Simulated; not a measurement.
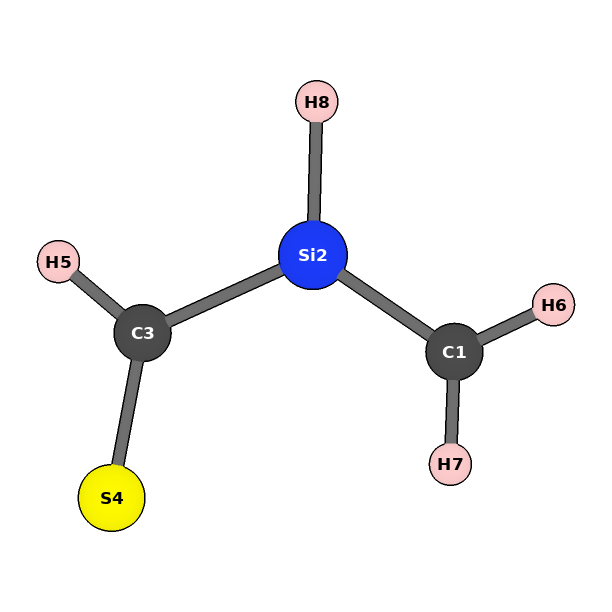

Atoms carry their numbers in the input. The geometry was computed by an optimisation with PBE0-D4/def2-TZVP. No frequency run is at hand to confirm it as a minimum.

> What is the geometry at C1?

C1 has 3 neighbours (Si2 at 1.70, H6 at 1.08, H7 at 1.08 Å); the arrangement is trigonal planar.

> How are the neighbours of atom 3 arranged?

C3 has 3 neighbours (Si2 at 1.85, S4 at 1.62, H5 at 1.09 Å); the arrangement is trigonal planar.

> Describe the coordination of atom 2.

Si2 has 3 neighbours (C1 at 1.70, C3 at 1.85, H8 at 1.48 Å); the arrangement is trigonal planar.

> What is the dihedral angle C1–Si2–C3–S4?

0° in size, that is syn (eclipsed).

Run time: the PBE0-D4/def2-TZVP run behind this (8 atoms in its input) took 22 s on 2 threads of Arm Neoverse V2. The host was shared with other jobs. The program was a development build.
